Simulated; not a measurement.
**Cl2FH3HfOSi: molecular dynamics**

The plan is to follow the molecule's vibrations and see whether its bonds hold. The start is relaxed first. Runs: 166 steps of 0.5 fs under a Langevin thermostat at 1000 K; 166 steps of 0.5 fs at constant energy, with velocities drawn for 50 K; 166 steps of 1 fs at constant energy, with velocities drawn for 2000 K.

Method: RKS PBE/def2-SVP.

### Step 1. Starting point

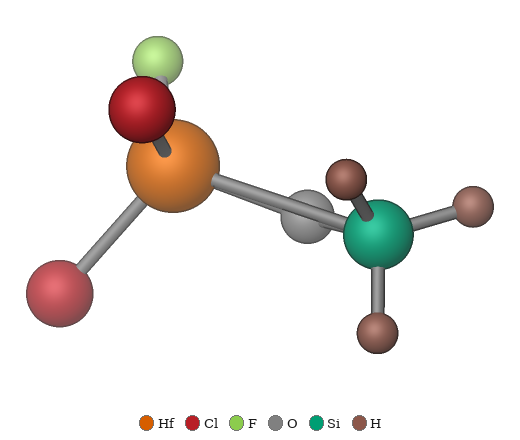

The starting structure, seen from a chosen angle (hafnium orange, chlorine red, fluorine green, oxygen grey, silicon teal, hydrogen brown).

As a file:

```xyz
9

Hf    0.0000    0.0000    0.0000
Cl    0.0000    0.0000    2.5200
F     1.8671    0.0000   -0.6593
Cl   -1.1869    2.0563   -0.8392
O    -0.9750   -1.6891   -0.6893
Si   -1.8567   -2.7511    0.2684
H    -1.4471   -2.6052    1.6622
H    -3.2801   -2.4505    0.1462
H    -1.6101   -4.1218   -0.1696
```

### Step 2. Preparing the start

The input, input.yaml:

```yaml
crystal:
  periodic: [false, false, false]
  atoms:
    - { symbol: Hf, position_ang: [0.0, 0.0, 0.0] }
    - { symbol: Cl, position_ang: [0.0, 0.0, 2.52] }
    - { symbol: F, position_ang: [1.8671, 0.0, -0.6593] }
    - { symbol: Cl, position_ang: [-1.1869, 2.0563, -0.8392] }
    - { symbol: O, position_ang: [-0.975, -1.6891, -0.6893] }
    - { symbol: Si, position_ang: [-1.8567, -2.7511, 0.2684] }
    - { symbol: H, position_ang: [-1.4471, -2.6052, 1.6622] }
    - { symbol: H, position_ang: [-3.2801, -2.4505, 0.1462] }
    - { symbol: H, position_ang: [-1.6101, -4.1218, -0.1696] }
basis:
  gaussian: { orbitals: def2-SVP }
hamiltonian:
  xc: pbe
relax:
  f_tol: 0.02
  max_steps: 40
```

Command:

```console
dft run input.yaml --threads 4 --pin off --max-ram 5120MiB --backend cpu --events-out ev --progress --plain --runs-dir out
```

Output (excerpt; [...] marks lines left out):

```text
Warning: RAYON_NUM_THREADS=4 ignored (pool sized by the plan → 4); use --threads N
[...]
Functional definition: PBE
[...]
1365 factors; their error is unknown
[...]
mean field -39018.47572776 eV, -1433.9025353224 hartree, gradient 2.8e-5 eV, S^2 0.000000; 0 other end points of the search recorded, 0 dependent functions left out
[...]
reference -39018.47580056 eV, -1433.9025379978 hartree; 40, 40 occupied and 89, 89 virtual orbitals, 1365 factors
relax step   1: F+E_penalty+E_count = -39018.47572776 eV  Δ(F+E_penalty+E_count) = +0.000e0 eV  max|allowed force component| = 2.602e0 eV/Å  Δτ_max = 0.0000 Å  (30 SCF iters, accepted)
[...]
relax step   4: F+E_penalty+E_count = -39019.27181788 eV  Δ(F+E_penalty+E_count) = -4.744e-2 eV  max|allowed force component| = 3.241e-1 eV/Å  Δτ_max = 0.1770 Å  (38 SCF iters, accepted)
[...]
relax step   7: F+E_penalty+E_count = -39019.35190093 eV  Δ(F+E_penalty+E_count) = -1.546e-2 eV  max|allowed force component| = 9.587e-2 eV/Å  Δτ_max = 0.1780 Å  (36 SCF iters, accepted)
[...]
relax step  10: F+E_penalty+E_count = -39019.36008322 eV  Δ(F+E_penalty+E_count) = -3.751e-3 eV  max|allowed force component| = 7.438e-2 eV/Å  Δτ_max = 0.0455 Å  (31 SCF iters, accepted)
[...]
relax step  13: F+E_penalty+E_count = -39019.36109277 eV  Δ(F+E_penalty+E_count) = -6.106e-5 eV  max|allowed force component| = 2.156e-2 eV/Å  Δτ_max = 0.0091 Å  (32 SCF iters, accepted)
[...]
relax step  14: F+E_penalty+E_count = -39019.36114231 eV  Δ(F+E_penalty+E_count) = -4.954e-5 eV  max|allowed force component| = 1.009e-3 eV/Å  Δτ_max = 0.0044 Å  (33 SCF iters, accepted)
1365 factors; their error is unknown
[...]
mean field -39019.36114231 eV, -1433.9350737069 hartree, gradient 9.1e-6 eV, S^2 0.000000; 1 other end points of the search recorded, 0 dependent functions left out
[...]
reference -39019.36121604 eV, -1433.9350764166 hartree; 40, 40 occupied and 89, 89 virtual orbitals, 1365 factors
Total energy: -39019.36121604 eV, -1433.9350764166 hartree
Atom 0 at     0.047075     0.152186     0.164727 Å, force    -0.000283     0.000040     0.000056 eV/Å
Atom 1 at     0.590911     0.823381     2.362728 Å, force     0.000094    -0.000354    -0.000241 eV/Å
Atom 2 at     1.645826    -0.260176    -0.800021 Å, force    -0.000028     0.000119    -0.000097 eV/Å
Atom 3 at    -1.163779     1.828481    -0.975977 Å, force     0.000154    -0.000126     0.000448 eV/Å
Atom 4 at    -1.020458    -1.447214     0.243985 Å, force     0.000482     0.001009    -0.000483 eV/Å
Atom 5 at    -1.947934    -2.861381     0.298768 Å, force    -0.000291    -0.000273     0.000688 eV/Å
Atom 6 at    -1.932568    -3.394245     1.702289 Å, force    -0.000204     0.000351    -0.000323 eV/Å
Atom 7 at    -3.353627    -2.533575    -0.114108 Å, force    -0.000072    -0.000384    -0.000312 eV/Å
Atom 8 at    -1.354246    -3.868856    -0.642992 Å, force     0.000147    -0.000383     0.000264 eV/Å
Dipole moment:    -0.235278    -0.396036     0.003713 e Å
```

Run time: 35 s. Hardware: 4 threads of Arm Neoverse V1, shared host; peak memory 0.2 GiB.

Relaxation path:

| step | energy from step 1 (eV) | largest force component (eV/Å) |
| --- | --- | --- |
| 1 | 0.0000 | 2.6017 |
| 2 | -0.6453 | 0.8814 |
| 3 | -0.7487 | 0.3168 |
| 4 | -0.7961 | 0.3241 |
| 5 | -0.8356 | 0.1641 |
| 6 | -0.8607 | 0.1168 |
| 7 | -0.8762 | 0.0959 |
| 8 | -0.8786 | 0.1349 |
| 9 | -0.8806 | 0.1026 |
| 10 | -0.8844 | 0.0744 |
| 11 | -0.8850 | 0.0145 |
| 12 | -0.8853 | 0.0383 |
| 13 | -0.8854 | 0.0216 |
| 14 | -0.8854 | 0.0010 |

Step 1 is the start.

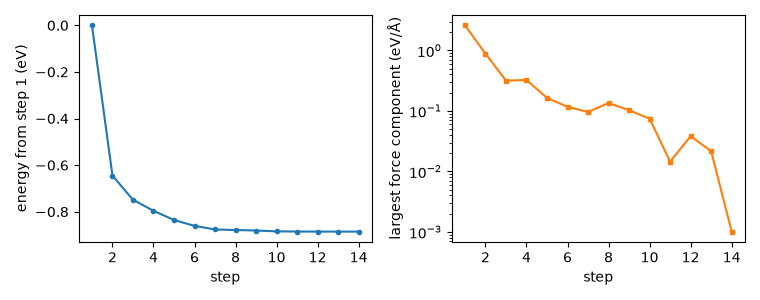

Energy and largest force along the relaxation.

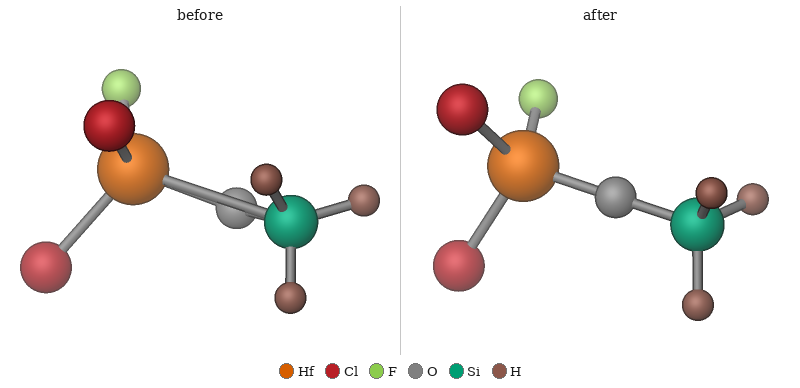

The structure before (left) and after (right), drawn at the same scale.

After: Bond lengths: Hf1–Cl2 2.362 Å, Hf1–F3 1.912 Å, Hf1–Cl4 2.362 Å, Hf1–O5 1.925 Å, O5–Si6 1.692 Å, Si6–H7 1.501 Å, Si6–H8 1.501 Å, Si6–H9 1.501 Å. Angles: Cl2–Hf1–F3 109.8°, Cl2–Hf1–Cl4 111.5°, Cl2–Hf1–O5 109.0°, F3–Hf1–Cl4 109.8°, F3–Hf1–O5 107.8°, Cl4–Hf1–O5 109.0°, Hf1–O5–Si6 179.3°, O5–Si6–H7 108.7°, O5–Si6–H8 108.8°, O5–Si6–H9 108.9°, H7–Si6–H8 110.1°, H7–Si6–H9 110.1°, H8–Si6–H9 110.1°.

Pairs that crossed the distance rule for bonds on the way: moved apart Hf1–Si6.

### Step 3. Run 1

166 steps of 0.5 fs under a Langevin thermostat at 1000 K, from the relaxed start.

The input, input.yaml:

```yaml
crystal:
  periodic: [false, false, false]
  atoms:
    - { symbol: Hf, position_ang: [0.047075, 0.152186, 0.164727] }
    - { symbol: Cl, position_ang: [0.590911, 0.823381, 2.362728] }
    - { symbol: F, position_ang: [1.645826, -0.260176, -0.800021] }
    - { symbol: Cl, position_ang: [-1.163779, 1.828481, -0.975977] }
    - { symbol: O, position_ang: [-1.020458, -1.447214, 0.243985] }
    - { symbol: Si, position_ang: [-1.947934, -2.861381, 0.298768] }
    - { symbol: H, position_ang: [-1.932568, -3.394245, 1.702289] }
    - { symbol: H, position_ang: [-3.353627, -2.533575, -0.114108] }
    - { symbol: H, position_ang: [-1.354246, -3.868856, -0.642992] }
basis:
  gaussian: { orbitals: def2-SVP }
hamiltonian:
  xc: pbe
md:
  timestep: 0.5
  n_steps: 166
  ensemble: nvt_langevin
  temperature: 1000.0
  initial_velocities: maxwell_boltzmann
  seed: 37771
  friction: 0.005
```

Command:

```console
dft run input.yaml --threads 4 --pin off --max-ram 5120MiB --backend cpu --events-out ev --progress --plain --runs-dir out
```

Output (excerpt; [...] marks lines left out):

```text
Warning: RAYON_NUM_THREADS=4 ignored (pool sized by the plan → 4); use --threads N
[...]
[... 1 set-up line as earlier in the session ...]
[...]
1365 factors; their error is unknown
[...]
mean field -39019.36109508 eV, -1433.9350719714 hartree, gradient 3.6e-5 eV, S^2 0.000000; 0 other end points of the search recorded, 0 dependent functions left out
[...]
reference -39019.36116928 eV, -1433.9350746981 hartree; 40, 40 occupied and 89, 89 virtual orbitals, 1365 factors
md step     0: t =     0.00 fs  T =   888.9 K  F+E_penalty+E_count = -39019.36109508 eV  E_kin = 1.034080 eV  (30 SCF iters)
[...]
md step    20: t =    10.00 fs  T =   478.8 K  F+E_penalty+E_count = -39018.92901988 eV  E_kin = 0.557062 eV  (33 SCF iters)
[...]
md step    40: t =    20.00 fs  T =   473.0 K  F+E_penalty+E_count = -39018.79550306 eV  E_kin = 0.550220 eV  (33 SCF iters)
[...]
md step    60: t =    30.00 fs  T =   646.3 K  F+E_penalty+E_count = -39018.97079481 eV  E_kin = 0.751816 eV  (33 SCF iters)
[...]
md step    80: t =    40.00 fs  T =   648.5 K  F+E_penalty+E_count = -39018.96861493 eV  E_kin = 0.754433 eV  (33 SCF iters)
md step    81: t =    40.50 fs  T =   613.0 K  F+E_penalty+E_count = -39018.95201774 eV  E_kin = 0.713073 eV  (33 SCF iters)
md step    82: t =    41.00 fs  T =   593.2 K  F+E_penalty+E_count = -39018.94058230 eV  E_kin = 0.690113 eV  (33 SCF iters)
```

### Step 4. The log goes on: dynamics from the start

Output, continued (excerpt; [...] marks lines left out):

```text
md step    83: t =    41.50 fs  T =   633.4 K  F+E_penalty+E_count = -39018.93801738 eV  E_kin = 0.736817 eV  (32 SCF iters)
[...]
md step   104: t =    52.00 fs  T =   635.1 K  F+E_penalty+E_count = -39019.02508967 eV  E_kin = 0.738825 eV  (33 SCF iters)
[...]
md step   125: t =    62.50 fs  T =   347.6 K  F+E_penalty+E_count = -39018.68771120 eV  E_kin = 0.404431 eV  (31 SCF iters)
[...]
md step   146: t =    73.00 fs  T =   564.9 K  F+E_penalty+E_count = -39018.87475780 eV  E_kin = 0.657161 eV  (33 SCF iters)
[...]
md step   165: t =    82.50 fs  T =   737.1 K  F+E_penalty+E_count = -39018.99848355 eV  E_kin = 0.857464 eV  (32 SCF iters)
[...]
md step   166: t =    83.00 fs  T =   762.8 K  F+E_penalty+E_count = -39019.01117361 eV  E_kin = 0.887428 eV  (30 SCF iters)
Total energy: -39019.01124755 eV, -1433.9222153116 hartree
Atom 0 at     0.068095     0.170845     0.186140 Å, force    -0.950200     0.100406     1.969881 eV/Å
Atom 1 at     0.820126     0.932058     2.465323 Å, force    -0.507147    -0.551429    -1.460729 eV/Å
Atom 2 at     1.495463    -0.492110    -0.807334 Å, force     1.093833    -0.333283    -0.664468 eV/Å
Atom 3 at    -0.934479     1.915003    -1.023571 Å, force    -0.038775     0.086385    -0.058303 eV/Å
Atom 4 at    -1.160603    -1.350343     0.182747 Å, force     1.424305     1.184177     0.368196 eV/Å
Atom 5 at    -2.354794    -2.449023     0.559628 Å, force    -1.155018     0.959312    -0.418969 eV/Å
Atom 6 at    -3.361516    -1.638034     1.396638 Å, force     0.187545    -0.571126    -0.250028 eV/Å
Atom 7 at    -2.862620    -2.758016    -0.820556 Å, force    -0.332473    -0.363255     0.199885 eV/Å
Atom 8 at    -1.873488    -3.626916     1.284881 Å, force     0.277930    -0.511187     0.314535 eV/Å
Dipole moment:    -0.281629    -0.391844    -0.031969 e Å
```

Wall time 5.4 min (4 threads of Arm Neoverse V1, shared host); peak memory 0.2 GiB.

### Step 5. Frames and traces

One step in 9; energies are changes from step 0:

| time (fs) | T (K) | potential energy change (meV/atom) |
| --- | --- | --- |
| 0.0 | 889 | 0.0 |
| 4.5 | 679 | 32.3 |
| 9.0 | 589 | 38.7 |
| 13.5 | 654 | 39.0 |
| 18.0 | 435 | 66.5 |
| 22.5 | 497 | 56.9 |
| 27.0 | 566 | 62.5 |
| 31.5 | 665 | 43.9 |
| 36.0 | 716 | 37.1 |
| 40.5 | 613 | 45.5 |
| 45.0 | 680 | 37.2 |
| 49.5 | 668 | 41.9 |
| 54.0 | 576 | 38.1 |
| 58.5 | 439 | 66.2 |
| 63.0 | 334 | 76.0 |
| 67.5 | 349 | 71.7 |
| 72.0 | 523 | 55.6 |
| 76.5 | 692 | 43.4 |
| 81.0 | 663 | 42.5 |
| 83.0 | 763 | 38.9 |

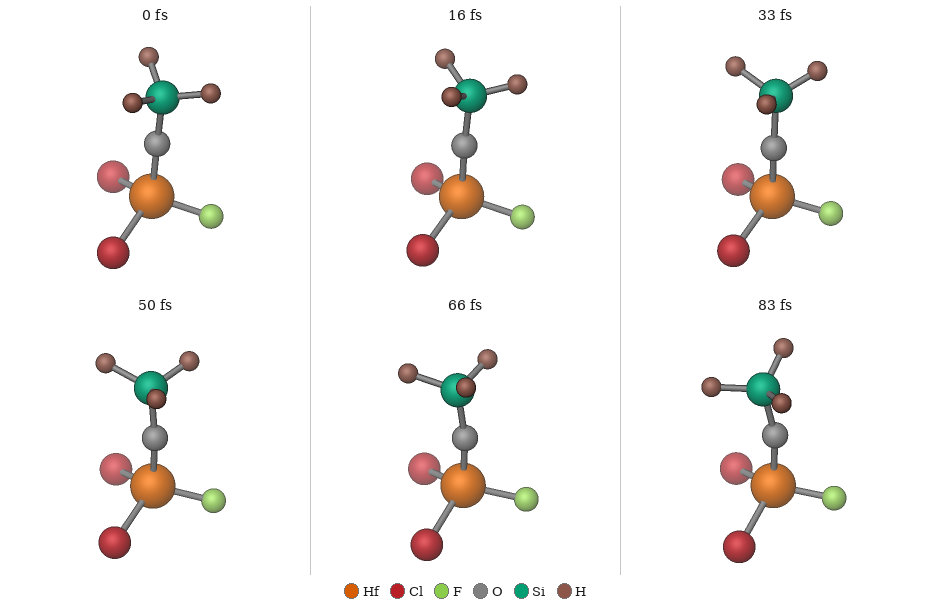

The system at six times, viewed from a free direction. Sticks join atoms within a bonding distance in each frame.

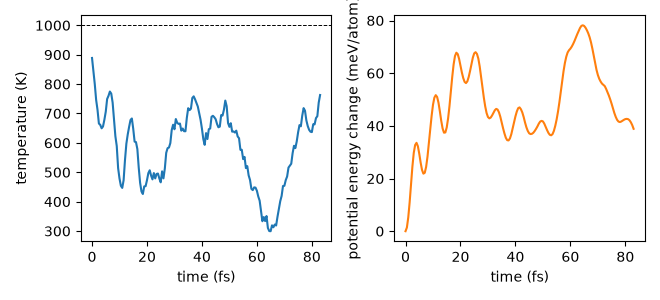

Time series of the run, each on its own scale. The dashed line is the set temperature.

### Step 6. Positions and forces

Extended XYZ, with forces in eV/Å:

```xyz
9
time_fs=10.5 T=454 dE=0.4565
Hf    0.064    0.169    0.184   -0.244   -1.892   -2.668
Cl    0.627    0.809    2.271    0.434    0.567    1.835
F     1.704   -0.257   -0.815   -1.030    0.282    0.652
Cl   -1.209    1.780   -0.964    0.037    0.197    0.018
O    -1.119   -1.412    0.203    0.212    0.330    0.170
Si   -2.009   -2.870    0.330    0.719   -0.248   -3.327
H    -2.042   -3.208    1.705   -0.215   -0.494    1.640
H    -3.401   -2.834   -0.379    0.704    0.297    0.648
H    -1.230   -3.975   -0.566   -0.617    0.961    1.032
9
time_fs=21.0 T=507 dE=0.5235
Hf    0.084    0.181    0.196   -1.591   -2.156   -3.533
Cl    0.674    0.801    2.232    0.731    0.858    2.869
F     1.706   -0.247   -0.774   -0.462    0.129    0.275
Cl   -1.227    1.779   -0.953    0.189    0.192    0.085
O    -1.175   -1.361    0.144    0.110   -0.450    0.163
Si   -2.076   -2.858    0.343    1.163    1.507    1.823
H    -2.287   -2.992    1.873   -0.055    0.097   -0.636
H    -3.425   -2.845   -0.261   -0.132    0.064   -0.504
H    -1.176   -3.999    0.046    0.048   -0.240   -0.543
9
time_fs=31.0 T=668 dE=0.3883
Hf    0.092    0.177    0.196   -2.566   -1.329   -1.633
Cl    0.729    0.825    2.267    0.407    0.497    1.740
F     1.678   -0.281   -0.705    0.780   -0.226   -0.527
Cl   -1.202    1.783   -0.957    0.233    0.222    0.037
O    -1.213   -1.330    0.091    0.602   -0.650    0.570
Si   -2.102   -2.800    0.404   -0.642    1.803    0.824
H    -2.651   -2.711    1.863    0.452   -0.082   -0.711
H    -3.336   -2.804   -0.463    0.233   -0.013   -0.124
H    -1.363   -4.067    0.254    0.501   -0.223   -0.174
9
time_fs=41.5 T=633 dE=0.4231
Hf    0.078    0.165    0.182   -2.359   -0.339    1.008
Cl    0.788    0.880    2.372   -0.301   -0.241   -0.516
F     1.644   -0.334   -0.681    1.282   -0.409   -0.878
Cl   -1.173    1.810   -0.961    0.254    0.113    0.009
O    -1.228   -1.337    0.072    1.596    0.852    0.822
Si   -2.131   -2.706    0.481    0.500   -0.659   -2.881
H    -2.769   -2.515    1.737   -0.677    0.102    1.434
H    -3.088   -2.698   -0.730    0.029   -0.312    0.723
H    -1.331   -4.051    0.388   -0.325    0.894    0.279
9
time_fs=52.0 T=635 dE=0.3360
Hf    0.055    0.156    0.167    0.787    0.303    1.256
Cl    0.828    0.933    2.461   -0.708   -0.636   -1.625
F     1.667   -0.413   -0.721   -0.496    0.186    0.088
Cl   -1.128    1.836   -0.983    0.157    0.061   -0.022
O    -1.185   -1.322    0.083    0.544    0.730    0.327
Si   -2.179   -2.608    0.490   -0.638    0.012    0.605
H    -2.935   -2.332    1.823    0.285   -0.046   -0.830
H    -3.061   -2.857   -0.693   -0.213   -0.012    0.096
H    -1.287   -3.753    0.708    0.283   -0.600    0.105
9
time_fs=62.0 T=333 dE=0.6620
Hf    0.047    0.150    0.158    2.986    1.642    1.295
Cl    0.842    0.968    2.514   -0.823   -0.789   -1.994
F     1.656   -0.474   -0.776   -1.146    0.466    0.517
Cl   -1.073    1.864   -1.002    0.056    0.005   -0.038
O    -1.129   -1.294    0.122   -1.401   -0.928   -0.233
Si   -2.224   -2.538    0.477    0.465   -0.788    1.740
H    -3.072   -2.177    1.683    0.165    0.240   -0.259
H    -3.184   -3.063   -0.512    0.026    0.190   -0.762
H    -1.271   -3.615    0.965   -0.328   -0.038   -0.265
9
time_fs=72.5 T=529 dE=0.4959
Hf    0.050    0.154    0.166    2.069    1.199    1.465
Cl    0.836    0.973    2.519   -0.771   -0.781   -1.973
F     1.599   -0.492   -0.798   -0.602    0.315    0.312
Cl   -1.005    1.888   -1.019    0.003    0.007   -0.040
O    -1.137   -1.308    0.148   -0.350   -0.276   -0.145
Si   -2.282   -2.484    0.510    0.543   -1.570   -0.714
H    -3.171   -1.871    1.456   -0.857    0.379    0.901
H    -3.067   -3.002   -0.697    0.326    0.370    0.237
H    -1.489   -3.668    1.069   -0.362    0.357   -0.044
9
time_fs=83.0 T=763 dE=0.3499
Hf    0.068    0.171    0.186   -0.950    0.100    1.970
Cl    0.820    0.932    2.465   -0.507   -0.551   -1.461
F     1.496   -0.492   -0.807    1.094   -0.333   -0.664
Cl   -0.934    1.915   -1.024   -0.039    0.086   -0.058
O    -1.161   -1.350    0.183    1.424    1.184    0.368
Si   -2.355   -2.449    0.560   -1.155    0.959   -0.419
H    -3.361   -1.638    1.397    0.188   -0.571   -0.250
H    -2.863   -2.758   -0.821   -0.333   -0.363    0.200
H    -1.873   -3.627    1.285    0.278   -0.511    0.315
```

Reading of run 1. Against a set 1000 K the second half averages 556 K with a spread of 134 K; 52 meV/atom has gone into potential energy, and a thermostat that acts over some 200 fs has not made it up in 83 fs. No bond forms or breaks.

### Step 7. Run 2

166 steps of 0.5 fs at constant energy, with velocities drawn for 50 K, starting from the last frame of an earlier run, with new velocities.

The input, input.yaml:

```yaml
crystal:
  periodic: [false, false, false]
  atoms:
    - { symbol: Hf, position_ang: [0.068095, 0.170845, 0.18614] }
    - { symbol: Cl, position_ang: [0.820126, 0.932058, 2.465323] }
    - { symbol: F, position_ang: [1.495463, -0.49211, -0.807334] }
    - { symbol: Cl, position_ang: [-0.934479, 1.915003, -1.023571] }
    - { symbol: O, position_ang: [-1.160603, -1.350343, 0.182747] }
    - { symbol: Si, position_ang: [-2.354794, -2.449023, 0.559628] }
    - { symbol: H, position_ang: [-3.361516, -1.638034, 1.396638] }
    - { symbol: H, position_ang: [-2.86262, -2.758016, -0.820556] }
    - { symbol: H, position_ang: [-1.873488, -3.626916, 1.284881] }
basis:
  gaussian: { orbitals: def2-SVP }
hamiltonian:
  xc: pbe
md:
  timestep: 0.5
  n_steps: 166
  ensemble: nve
  temperature: 50.0
  initial_velocities: maxwell_boltzmann
  seed: 158853
```

Command:

```console
dft run input.yaml --threads 4 --pin off --max-ram 5120MiB --backend cpu --events-out ev --progress --plain --runs-dir out
```

Output (excerpt; [...] marks lines left out):

```text
Warning: RAYON_NUM_THREADS=4 ignored (pool sized by the plan → 4); use --threads N
[...]
[... 1 set-up line as earlier in the session ...]
[...]
1365 factors; their error is unknown
[...]
mean field -39019.01115982 eV, -1433.9222120877 hartree, gradient 4.4e-5 eV, S^2 0.000000; 0 other end points of the search recorded, 0 dependent functions left out
[...]
reference -39019.01123371 eV, -1433.9222148030 hartree; 40, 40 occupied and 89, 89 virtual orbitals, 1365 factors
md step     0: t =     0.00 fs  T =    50.0 K  F+E_penalty+E_count = -39019.01115982 eV  E_kin = 0.045241 eV  conserved = -39018.96591882 eV  (29 SCF iters)
[...]
md step    21: t =    10.50 fs  T =   219.9 K  F+E_penalty+E_count = -39019.16525770 eV  E_kin = 0.198980 eV  conserved = -39018.96627805 eV  (33 SCF iters)
[...]
md step    42: t =    21.00 fs  T =   228.5 K  F+E_penalty+E_count = -39019.17282671 eV  E_kin = 0.206771 eV  conserved = -39018.96605545 eV  (32 SCF iters)
[...]
md step    63: t =    31.50 fs  T =   267.7 K  F+E_penalty+E_count = -39019.20832997 eV  E_kin = 0.242263 eV  conserved = -39018.96606708 eV  (33 SCF iters)
[...]
md step    82: t =    41.00 fs  T =   282.4 K  F+E_penalty+E_count = -39019.22184001 eV  E_kin = 0.255554 eV  conserved = -39018.96628592 eV  (33 SCF iters)
md step    83: t =    41.50 fs  T =   270.7 K  F+E_penalty+E_count = -39019.21122413 eV  E_kin = 0.244948 eV  conserved = -39018.96627650 eV  (33 SCF iters)
```

### Step 8. The log goes on: dynamics from the last frame of an earlier run

Output, continued (excerpt; [...] marks lines left out):

```text
md step    84: t =    42.00 fs  T =   256.5 K  F+E_penalty+E_count = -39019.19831134 eV  E_kin = 0.232059 eV  conserved = -39018.96625213 eV  (32 SCF iters)
[...]
md step   104: t =    52.00 fs  T =   143.3 K  F+E_penalty+E_count = -39019.09564220 eV  E_kin = 0.129685 eV  conserved = -39018.96595680 eV  (33 SCF iters)
[...]
md step   124: t =    62.00 fs  T =   330.0 K  F+E_penalty+E_count = -39019.26473120 eV  E_kin = 0.298572 eV  conserved = -39018.96615892 eV  (33 SCF iters)
[...]
md step   144: t =    72.00 fs  T =   266.6 K  F+E_penalty+E_count = -39019.20750076 eV  E_kin = 0.241256 eV  conserved = -39018.96624435 eV  (33 SCF iters)
[...]
md step   164: t =    82.00 fs  T =   165.1 K  F+E_penalty+E_count = -39019.11537072 eV  E_kin = 0.149360 eV  conserved = -39018.96601089 eV  (33 SCF iters)
[...]
Total energy: -39019.10735297 eV, -1433.9257471209 hartree
Atom 0 at     0.081160     0.148234     0.155666 Å, force     1.537759     0.753092     1.260292 eV/Å
Atom 1 at     0.748036     0.943707     2.385060 Å, force    -0.258317    -0.393642    -1.153700 eV/Å
Atom 2 at     1.656382    -0.460570    -0.819244 Å, force    -0.739407     0.103296     0.313504 eV/Å
Atom 3 at    -0.953220     1.956506    -0.912807 Å, force    -0.143515     0.111351    -0.225195 eV/Å
Atom 4 at    -1.201269    -1.193116     0.562511 Å, force    -1.331740    -1.491053    -0.377880 eV/Å
Atom 5 at    -2.402517    -2.465198     0.518739 Å, force     1.220773     0.023641     0.401654 eV/Å
Atom 6 at    -3.750621    -1.940341     0.737070 Å, force    -0.531065     0.476601     0.289077 eV/Å
Atom 7 at    -2.481986    -3.109900    -0.836786 Å, force     0.339852     0.005750    -0.001792 eV/Å
Atom 8 at    -2.041874    -3.477550     1.620180 Å, force    -0.094341     0.410962    -0.505960 eV/Å
Dipole moment:    -0.424694    -0.500929    -0.160511 e Å
```

Wall time 5.4 min (4 threads of Arm Neoverse V1, shared host); peak memory 0.2 GiB.

(Continued in part 2 of 2.)
